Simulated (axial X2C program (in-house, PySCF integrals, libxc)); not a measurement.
Relativistic diatomic calculation, with input and output: SgNa

SgNa, single determinant with M_S = 5/2 and |Λ| = 0. Level asked for: TPSS, spin-free X2C-1e, Sg dyall-cv3z, Na dyall-cv3z (cores contracted) (axial X2C program (in-house, PySCF integrals, libxc)).

### Input file
```
{"zs": [106, 11], "q": 0, "bas": ["dyall-cv3z", "dyall-cv3z"], "levels": ["PBE0", "HF", "TPSS"], "cc": true, "r0": 2.98, "thr": -1.0, "nmax": 90, "npts": 10, "nst": 2, "ntry": 6}
```

The line is the task of a batch: nuclear charges, charge, bases, the levels to run, a first guess of the distance and further settings. This report covers TPSS without spin-orbit coupling. The log is that of the reference distance 2.937 Å.

Hardware: 1 thread of Arm Neoverse V1, 24 GiB of memory available, shared host.

The run was one of a batch that the task file lists, launched with:
```bash
python <driver script> task.json out
```

### The program's output
```
spin-free X2C-1e  TPSS
basis functions 294  fitting functions 1265  grid points 5088
iter        total energy     max residual
   1     -40694.830283008     4.28e-01
   2     -40694.831852881     1.20e-02
   3     -40694.832897109     1.50e-01
   4     -40694.833525741     1.83e-02
   5     -40694.833655510     2.79e-02
   6     -40694.833689842     7.75e-03
   7     -40694.833693555     2.63e-03
   8     -40694.833694536     1.69e-03
   9     -40694.833694734     1.48e-04
  10     -40694.833694793     4.14e-04
  11     -40694.833694822     1.17e-04
  12     -40694.833694825     2.39e-05
  13     -40694.833694825     1.52e-05
converged
one-electron -55357.71556066  Coulomb 15106.90125481  exact exchange 0.00000000  xc functional -654.10472364  nuclear repulsion 210.08533467
```

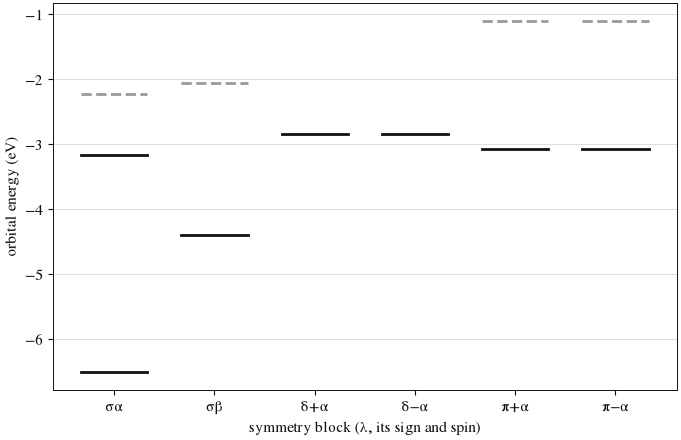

Figure 1. Orbital energies near the frontier at 2.94 Å, filled (solid) and empty (dashed); a label such as π−α means λ = −1 and α spin. The highest filled orbital (δ−α; 100 % Sg d) lies at −2.84 eV, the lowest empty one (σα; 42 % Na s, 22 % Sg p) at −2.22 eV.

### Outcome

- outcome: not converged in a step after the SCF shown
- largest ⟨S²⟩ along the curve: 8.76
- wall time: 6.1 s
- peak memory: 0.67 GiB

### Diagnosis

The SCF whose log is shown converged, but a later step did not. The run therefore gave no full result.
